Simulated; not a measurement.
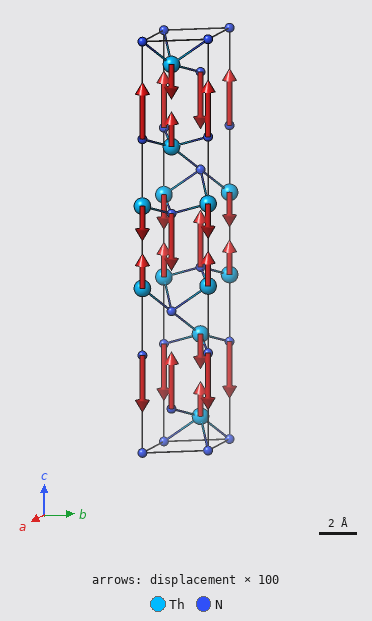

This is a relaxation of solid Th2N3 (built on the Bi2Te3 type). The starting structure is drawn; red arrows show the displacements (the part carried along by the change of the cell is left out), 100 times their true length.

A ball-and-stick model of the conventional cell (3 times the calculation's cell), seen slightly off an axis. Lengths and directions refer to the drawn axes.

Case: volume 18.526 Å^3/atom.

Computed with an electronic-structure code, DFT PBEsol, scalar-relativistic, plane waves, PAW.

Input file:
```yaml
crystal:
  lattice:
    - [1.8585606296, 1.0730404798, 7.7412334238]
    - [-1.8585606296, 1.0730404798, 7.7412334238]
    - [0.0, -2.1460809596, 7.7412334238]
  atoms:
    - { symbol: Th, position: [0.4000694267, 0.4000694267, 0.4000694267] }
    - { symbol: Th, position: [0.5999305733, 0.5999305733, 0.5999305733] }
    - { symbol: "N", position: [0.0, 0.0, 0.0] }
    - { symbol: "N", position: [0.2371453191, 0.2371453191, 0.2371453191] }
    - { symbol: "N", position: [0.7628546809, 0.7628546809, 0.7628546809] }
basis:
  ecutwfc: 420
  ecutrho_ratio: 4
kpoints:
  mp_grid: { grid: [10, 10, 10] }
hamiltonian:
  xc: pbesol
scf:
  occupations: { method: gaussian, width: 0.05 }
output:
  forces: true
  stress: true
  eigenvalues: true
relax:
  f_tol: 0.01
  max_steps: 40
  cell: { stress_tol: 0.1, fix: [volume] }
```

Describe the change and its energy.

Answer. The largest moves relative to the cell, 0.032 Å, are those of N4 and N5. N4 goes along −c. Largest moves by element: N 0.032 Å, Th 0.020 Å. The drawn cell changes at constant volume: a = b 3.717 → 3.733 Å (+0.4 %), c 23.224 → 23.026 Å (−0.8 %). Some distances before and after: Th1–N3 2.647 → 2.659 Å, Th1–N5 2.252 → 2.263 Å. The space group stays R-3m (No. 166). The energy falls by 1.6 meV per atom in 4 accepted moves (6 points after the start). Largest force component: 0.11 eV/Å at the start, 0.00019 eV/Å at the end. The pressure goes from 1.85 to −0.04 GPa. The line search rejected the trial step at point 1 of the run. At 1 point the geometry stayed and the basis and grid were re-selected for the new cell (energy shift of less than 0.05 meV per atom at most each time).

The PBEsol fixed-volume relaxation behind this (5 atoms in its input) took 41 s of wall time on 4 threads (processor not recorded). The program was a development build.
